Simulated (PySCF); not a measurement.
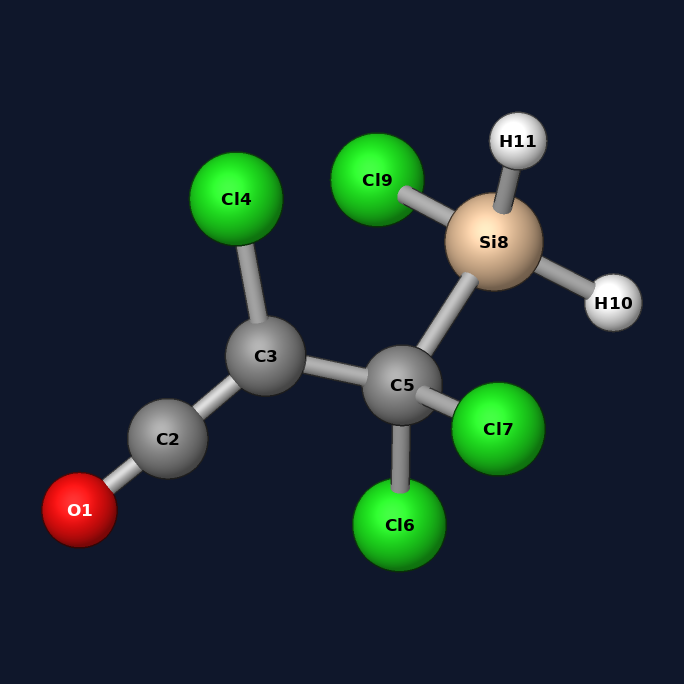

The questions are on isotropic NMR shieldings of the C atoms. The computed structure is the end point of a GFN2-xTB optimisation. No frequency run is at hand to confirm it as a minimum. Method: GIAO PBE0/pcSseg-1 NMR shielding, non-relativistic, gas phase (PySCF 2.14.0).

List the isotropic NMR shieldings of the C atoms.

```csv
atom,σ (ppm)
C2,−22.3
C3,112.6
C5,98.3
```

The geometry is semi-empirical. Around Si such bond lengths and angles can be off by a tenth of an ångström or more and by several degrees, and values that hang on the shape move with them.

Cost: the PBE0/pcSseg-1 NMR shielding run behind this (11 atoms in its input) needed 40 s on one thread of Arm Neoverse V2, with a peak memory of 0.91 GiB. The host was shared, so the time is rough.
